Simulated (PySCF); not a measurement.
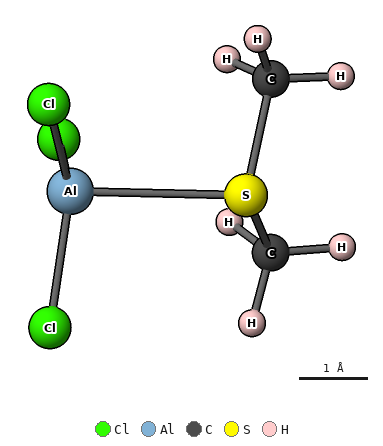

*The input geometry (ball-and-stick view, seen at a tilt). Sticks mark near contacts.*

# C2H6AlCl3S: geometry relaxation

C2H6AlCl3S, computed with PBE0-D3(BJ)/def2-SVPD geometry optimisation, gas phase (PySCF 2.14.0).

## The input
```
{"job": {"xc": "PBE0", "basis": "def2-SVPD", "d3": "d3bj", "grid": 2, "kind": "geom", "shake": 0.01}, "charge": 0, "multiplicity": 1, "parts": [{"atoms": "0-3", "charge": 0, "multiplicity": 1}, {"atoms": "4-12", "charge": 0, "multiplicity": 1}]}
Cl     0.747061     0.014843     2.058779
Al    -0.032699    -0.654825     0.277888
Cl     0.880208    -0.212841    -1.500295
Cl    -2.019642    -1.026208     0.208358
C     -0.089012    -3.860879    -0.928243
S      0.804857    -3.119363     0.482151
C     -0.237118    -3.674155     1.857229
H     -1.083255    -3.458295    -0.965939
H     -0.089111    -4.928563    -0.784974
H      0.455039    -3.578519    -1.804723
H     -0.191389    -4.756142     1.943404
H      0.150379    -3.208467     2.764267
H     -1.299404    -3.343095     1.681242
```

The first line tells a small driver script what to run in PySCF; the rest is the geometry in Å.

Machine: 1 CPU thread, shared host.

Launch command:
```bash
OMP_NUM_THREADS=1 python <driver script> task.json out
```

## What the program printed
```
step   0  E = -2099.83690870  max force = 0.039498
step   1  E = -2099.84921824  max force = 0.011898
step   2  E = -2099.85018580  max force = 0.002150
step   3  E = -2099.85037034  max force = 0.001134
step   4  E = -2099.85040833  max force = 0.000588
step   5  E = -2099.85042404  max force = 0.000460
step   6  E = -2099.85043465  max force = 0.000354
optimisation converged
```

## Trajectory as extended XYZ (Å, eV, eV/Å), 7 frames, from step=0 to step=6
```
13
Properties=species:S:1:pos:R:3:forces:R:3 step=0 energy=-57139.47270
Cl    0.7471    0.0148    2.0588    0.4037   0.4990   0.9785
Al   -0.0327   -0.6548    0.2779    1.2616  -1.2320   0.2943
Cl    0.8802   -0.2128   -1.5003    0.5992   0.3982  -1.1594
Cl   -2.0196   -1.0262    0.2084   -2.0311  -0.2629  -0.0614
C    -0.0890   -3.8609   -0.9282    0.5437   0.3490   1.1740
S     0.8049   -3.1194    0.4822   -0.4511   0.4949  -0.1626
C    -0.2371   -3.6742    1.8572   -0.8922   0.5611  -0.4921
H    -1.0833   -3.4583   -0.9659   -0.8382   0.2426  -0.0427
H    -0.0891   -4.9286   -0.7850   -0.0382  -0.6950  -0.0738
H     0.4550   -3.5785   -1.8047    0.4852   0.1594  -0.8435
H    -0.1914   -4.7561    1.9434    0.0644  -0.3736   0.0293
H     0.1504   -3.2085    2.7643    0.0548   0.1028   0.1649
H    -1.2994   -3.3431    1.6812    0.8380  -0.2435   0.1945
13
Properties=species:S:1:pos:R:3:forces:R:3 step=1 energy=-57139.80766
Cl    0.9217    0.2744    2.0343   -0.0646  -0.0474  -0.1317
Al    0.1692   -0.5935    0.2319   -0.0622   0.6045   0.0204
Cl    1.1195   -0.0830   -1.6061   -0.0471  -0.0731   0.1140
Cl   -1.9588   -0.7851    0.1336   -0.0624   0.1049  -0.0274
C    -0.0774   -3.6101   -0.7993   -0.0814  -0.0708  -0.2179
S     0.7781   -2.8011    0.5654    0.1536  -0.6118   0.0892
C    -0.2821   -3.2610    1.9538    0.3120  -0.1439   0.2521
H    -1.1177   -3.2603   -0.8568    0.0437   0.0029   0.0376
H    -0.0408   -4.6996   -0.6673    0.0539   0.0524   0.0513
H     0.4516   -3.3338   -1.7212   -0.0025   0.0041   0.0395
H    -0.2303   -4.3501    2.0937    0.0231   0.0731  -0.0433
H     0.1176   -2.7599    2.8465   -0.0103  -0.0004  -0.0785
H    -1.3071   -2.9371    1.7788   -0.2559   0.1056  -0.1054
13
Properties=species:S:1:pos:R:3:forces:R:3 step=2 energy=-57139.83399
Cl    0.9169    0.3226    2.0281   -0.0417  -0.0783  -0.0790
Al    0.1568   -0.5382    0.2319   -0.0003   0.0544   0.0713
Cl    1.1329   -0.0506   -1.5933   -0.0167  -0.0851   0.0591
Cl   -1.9777   -0.6472    0.1130    0.0847  -0.0515   0.0066
C    -0.0795   -3.6442   -0.8055   -0.0506   0.0187  -0.0116
S     0.7717   -2.8361    0.5662    0.0688   0.1106  -0.0535
C    -0.2768   -3.2908    1.9634   -0.0406   0.0189  -0.0233
H    -1.1209   -3.3005   -0.8573   -0.0066  -0.0096  -0.0021
H    -0.0284   -4.7310   -0.6666    0.0044   0.0028  -0.0011
H     0.4497   -3.3617   -1.7242    0.0038   0.0133   0.0187
H    -0.2208   -4.3775    2.1023   -0.0211   0.0058   0.0102
H     0.1292   -2.7827    2.8468   -0.0066   0.0206  -0.0148
H    -1.3095   -2.9624    1.7827    0.0224  -0.0207   0.0195
13
Properties=species:S:1:pos:R:3:forces:R:3 step=3 energy=-57139.83901
Cl    0.9027    0.2916    2.0469   -0.0107  -0.0105  -0.0583
Al    0.1610   -0.5450    0.2362   -0.0250  -0.0086   0.0538
Cl    1.1355   -0.0938   -1.5961    0.0075  -0.0183   0.0325
Cl   -1.9697   -0.6825    0.1127    0.0303   0.0000  -0.0012
C    -0.0819   -3.6319   -0.8081   -0.0209   0.0037  -0.0012
S     0.7774   -2.8314    0.5637    0.0347   0.0230  -0.0347
C    -0.2749   -3.2786    1.9609   -0.0310   0.0103  -0.0124
H    -1.1234   -3.2879   -0.8544    0.0006  -0.0014   0.0052
H    -0.0297   -4.7192   -0.6743    0.0031  -0.0027  -0.0064
H     0.4455   -3.3438   -1.7257   -0.0004   0.0078   0.0030
H    -0.2237   -4.3643    2.1069   -0.0087  -0.0028   0.0106
H     0.1316   -2.7648    2.8404   -0.0068   0.0135   0.0014
H    -1.3067   -2.9485    1.7784    0.0272  -0.0142   0.0077
13
Properties=species:S:1:pos:R:3:forces:R:3 step=4 energy=-57139.84004
Cl    0.9017    0.2917    2.0426   -0.0040   0.0044  -0.0133
Al    0.1610   -0.5527    0.2386   -0.0184   0.0081   0.0302
Cl    1.1488   -0.1088   -1.5864    0.0117  -0.0029  -0.0055
Cl   -1.9679   -0.6925    0.1079    0.0106   0.0070  -0.0018
C    -0.0854   -3.6284   -0.8088   -0.0063   0.0004  -0.0018
S     0.7797   -2.8327    0.5625    0.0095  -0.0249  -0.0103
C    -0.2743   -3.2763    1.9605    0.0047  -0.0004   0.0040
H    -1.1275   -3.2854   -0.8478    0.0006  -0.0009   0.0039
H    -0.0305   -4.7164   -0.6819    0.0039  -0.0002  -0.0042
H     0.4376   -3.3331   -1.7266   -0.0036   0.0044  -0.0041
H    -0.2238   -4.3611    2.1139    0.0024   0.0003   0.0050
H     0.1293   -2.7558    2.8375   -0.0048   0.0057   0.0031
H    -1.3053   -2.9487    1.7754   -0.0062  -0.0009  -0.0052
13
Properties=species:S:1:pos:R:3:forces:R:3 step=5 energy=-57139.84047
Cl    0.9003    0.2949    2.0414    0.0016   0.0084   0.0106
Al    0.1631   -0.5550    0.2406   -0.0056  -0.0008   0.0104
Cl    1.1635   -0.1196   -1.5794    0.0108   0.0048  -0.0195
Cl   -1.9644   -0.6902    0.1011    0.0004   0.0045  -0.0006
C    -0.0892   -3.6270   -0.8097    0.0017   0.0018   0.0030
S     0.7804   -2.8361    0.5621   -0.0075  -0.0237  -0.0001
C    -0.2743   -3.2770    1.9611    0.0047   0.0002   0.0023
H    -1.1322   -3.2864   -0.8412   -0.0006  -0.0012   0.0018
H    -0.0304   -4.7156   -0.6898    0.0030   0.0004  -0.0026
H     0.4283   -3.3244   -1.7283   -0.0040   0.0036  -0.0027
H    -0.2215   -4.3607    2.1212    0.0050   0.0012   0.0026
H     0.1257   -2.7498    2.8360   -0.0034   0.0017   0.0000
H    -1.3059   -2.9533    1.7725   -0.0060  -0.0009  -0.0051
13
Properties=species:S:1:pos:R:3:forces:R:3 step=6 energy=-57139.84076
Cl    0.9010    0.2978    2.0426    0.0047   0.0055   0.0182
Al    0.1683   -0.5558    0.2426    0.0095  -0.0079  -0.0074
Cl    1.1798   -0.1283   -1.5740    0.0046   0.0066  -0.0152
Cl   -1.9584   -0.6833    0.0943   -0.0064   0.0003   0.0005
C    -0.0936   -3.6259   -0.8104    0.0054   0.0027   0.0030
S     0.7799   -2.8403    0.5622   -0.0157  -0.0103   0.0069
C    -0.2757   -3.2790    1.9614    0.0030   0.0013  -0.0004
H    -1.1380   -3.2889   -0.8337   -0.0014  -0.0012   0.0003
H    -0.0296   -4.7150   -0.6986    0.0017   0.0006  -0.0017
H     0.4175   -3.3144   -1.7296   -0.0034   0.0023  -0.0013
H    -0.2182   -4.3614    2.1286    0.0043   0.0009   0.0010
H     0.1189   -2.7442    2.8342   -0.0023   0.0001  -0.0008
H    -1.3084   -2.9614    1.7679   -0.0040  -0.0009  -0.0032
```

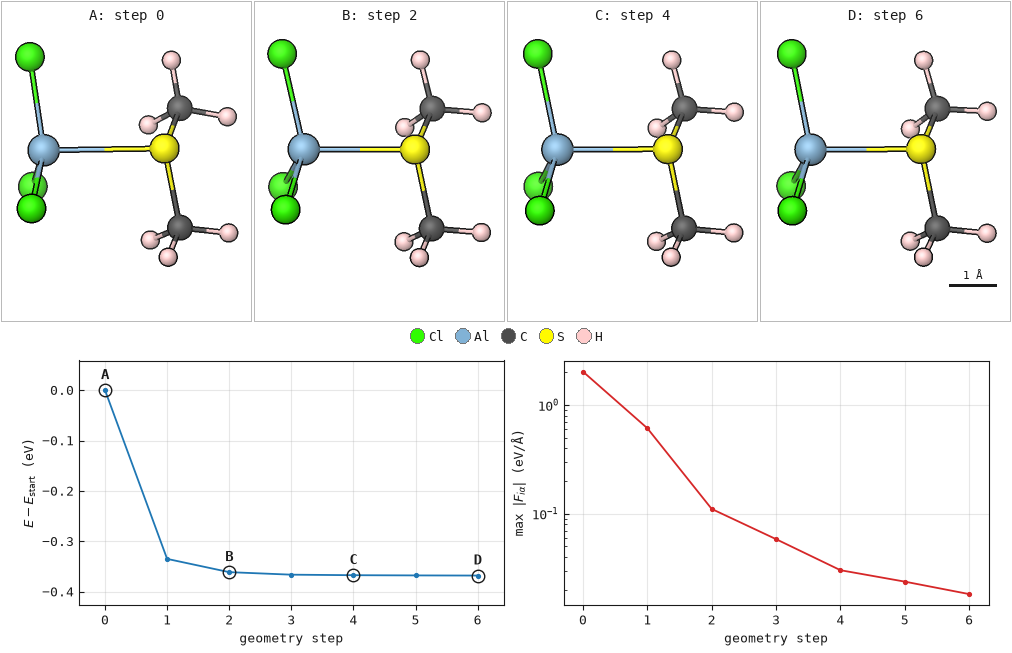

*Frames of the relaxation (ball-and-stick view, seen at a tilt) above the curves, on which the letters mark them (steps are counted from 0).*

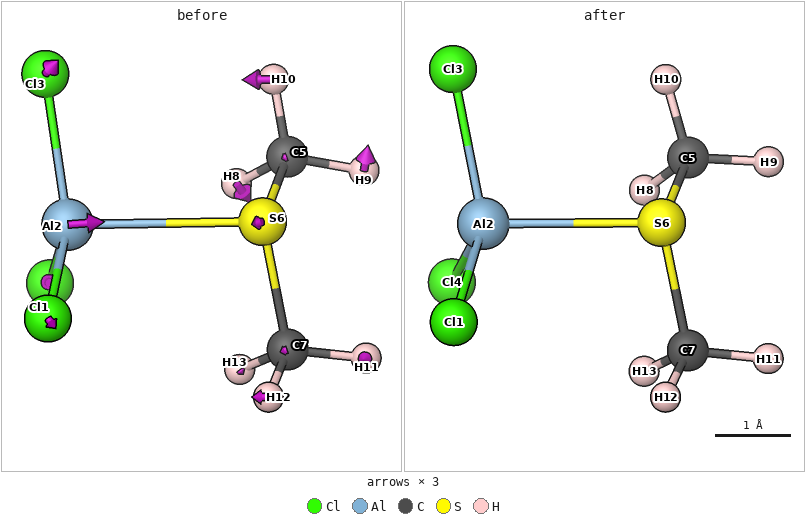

*Before (left) and after (right) the relaxation, at one scale (ball-and-stick view, seen at a tilt). The pink arrows give the displacements, magnified 3 times.*

The largest move after the best rigid fit is that of Al2, 0.17 Å. Largest moves by element: Al 0.17 Å, H 0.15 Å, Cl 0.12 Å, S 0.06 Å, C 0.04 Å. Among the contacts that change: Al2–S6 2.611 → 2.386 Å, Al2–Cl4 2.023 → 2.136 Å, Al2–Cl3 2.047 → 2.123 Å, Cl1–Al2 2.056 → 2.123 Å. Among the angles that change: Cl1–Al2–S6 96.8° → 100.5°, Cl4–Al2–S6 98.3° → 102.0°, Cl1–Al2–Cl4 117.5° → 115.3°. After 6 geometry steps the energy has fallen by 0.368 eV. Largest force component: 2 eV/Å at the start, 0.018 eV/Å at the end. (Atoms are counted from 1 in the order of the input.)

## Key numbers

```json
{"quantity": "outcome", "value": "converged"}
{"quantity": "total energy", "value": "−2099.850435 hartree"}
{"quantity": "dipole moment", "value": "6.32 D"}
{"quantity": "point group", "value": "Cs"}
{"quantity": "wall time", "value": "5 min"}
{"quantity": "peak memory", "value": "1.1 GiB"}
```

Hardware: one thread of Arm Neoverse N1. The machine was shared with other jobs.
